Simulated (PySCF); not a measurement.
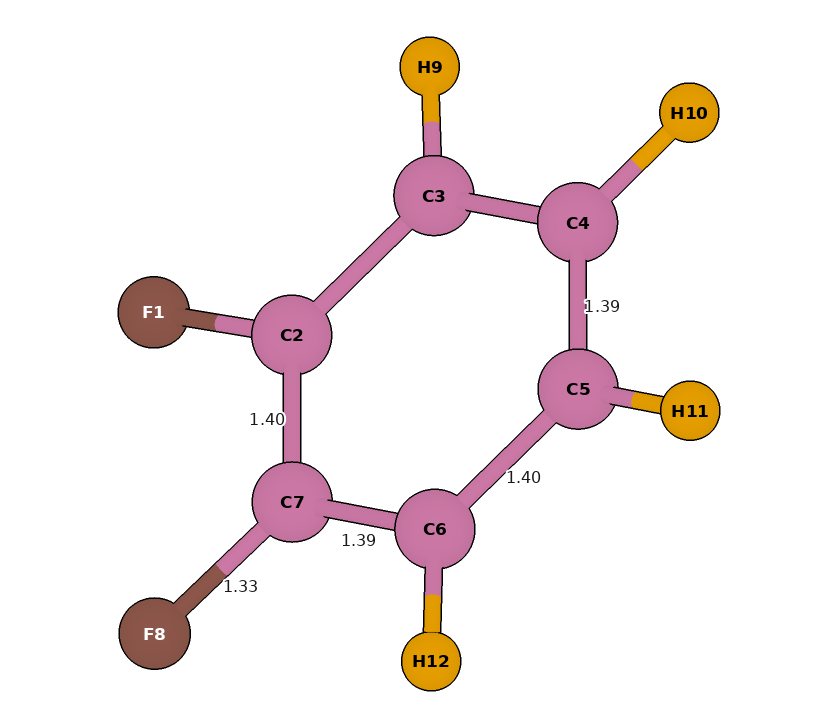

The numbers beside the sticks are distances in Å. Sticks don't show bond order. The geometry was computed by an optimisation with PBE0-D3(BJ)/def2-SVP. No frequency run is at hand to confirm it as a minimum.

**Assign a bond order to each marked bond.**

C2–C7 aromatic; C4–C5 aromatic; C5–C6 aromatic; C6–C7 aromatic; C7–F8 single.

**Give the structure as SMILES.**

Fc1ccccc1F

The PBE0-D3(BJ)/def2-SVP geometry optimisation behind this (12 atoms in its input) took 52 s on one thread (processor not recorded).
